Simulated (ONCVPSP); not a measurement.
# Be: pseudopotential generation

System: beryllium (Be, Z = 4), core [He], reference valence 2s2, valence charge 2.
Method: ONCV potential, PBEsol, scalar-relativistic, made with ONCVPSP 4.0.1.

### Input file
```
# ATOM AND REFERENCE CONFIGURATION
# atsym  z   nc   nv     iexc    psfile
  Be 4.00    1    1  -116133      upf
#
#   n    l    f
    1    0    2.00
    2    0    2.00
#
# PSEUDOPOTENTIAL AND OPTIMIZATION
# lmax
    2
#
#   l,   rc,      ep,       ncon, nbas, qcut
    0    1.35    0.00    4    7    4.20
    1    1.25    0.20    4    7    5.80
    2    1.25    0.11    4    7    7.80
#
# LOCAL POTENTIAL
# lloc, lpopt,  rc(5),   dvloc0
    4    2    0.85    0.00
#
# VANDERBILT-KLEINMAN-BYLANDER PROJECTORs
# l, nproj, debl
    0    3    2.40
    1    2    1.70
    2    2    2.50
#
# MODEL CORE CHARGE
# icmod, fcfact, rcfact
    0    0.00    0.00
#
# LOG DERIVATIVE ANALYSIS
# epsh1, epsh2, depsh
   -2.00    5.00    0.02
#
# OUTPUT GRID
# rlmax, drl
    6.00    0.01
#
# TEST CONFIGURATIONS
# ncnf
    4
# nvcnf
#   n    l    f
    1
    2    0    1.00
#
    1
    2    0    1.50
#
    2
    2    0    1.00
    2    1    1.00
#
    2
    2    0    0.00
    2    1    1.00
#
```

Command:
```bash
oncvpsp.x < Be.dat > Be.out
```

### Output (extracts)
```
ONCVPSP  (Optimized Norm-Conservinng Vanderbilt PSeudopotential)
scalar-relativistic version 4.0.1

#   n    l    f        energy (Ha)
    1    0    2.00    -3.8753749E+00
    2    0    2.00    -2.0371151E-01

Reference configufation results
  iterations    23
  all-electron total energy (Ha)   -1.45351781D+01

Begin loop to  construct optimized pseudo wave functions
and semi-local pseudopoentials for all angular momenta

   Wellstate for l =  0  n =  4
     eigenvalue =   2.1963
     asymptotic potential =   2.6963
     half-point radius =  3.6836

   Wellstate for l =  0  n =  4
     eigenvalue =   4.5963
     asymptotic potential =   5.0963
     half-point radius =  2.5518

Calculating optimized projector #   1

 for l=   0

    Fraction of norm inside rc  0.100382
    Optimizing pswf for qcut=   4.21 a_B^-1,  ecut=   8.87 Ha

optimize: ERROR ps0norm > uunorm, code will stop
```

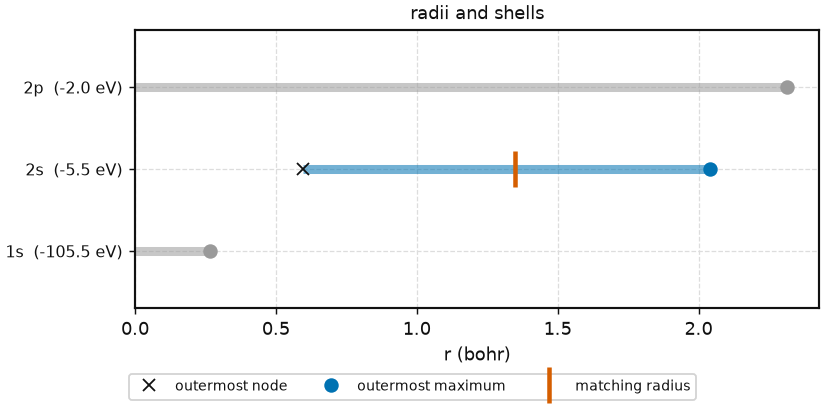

**Figure 1.** Outer shells of the all-electron reference atom: each bar runs from the outermost node (or the nucleus) to the outermost maximum of u(r); the tick is the radius chosen for the pseudo-wave. Shells without a tick have no pseudo-wave of their own. Levels, nodes and maxima are from ld1.x, scalar-relativistic.

- Radii against the shells: 2s: 1.35 bohr, between node and maximum.

### What the run reported

| quantity | value |
| --- | --- |
| outcome | ended with an error |
| hardware | 1 CPU thread, shared host |

### Diagnosis

The generator stopped with the message “optimize: ERROR ps0norm > uunorm, code will stop”. In words: the continuity conditions at rc already need more norm inside rc than the all-electron wave has, so norm conservation cannot be met. It was at work on the s channel when it stopped.

Cost: the ONCVPSP run behind this lasted 0.34 s of wall time on one thread (processor not recorded).
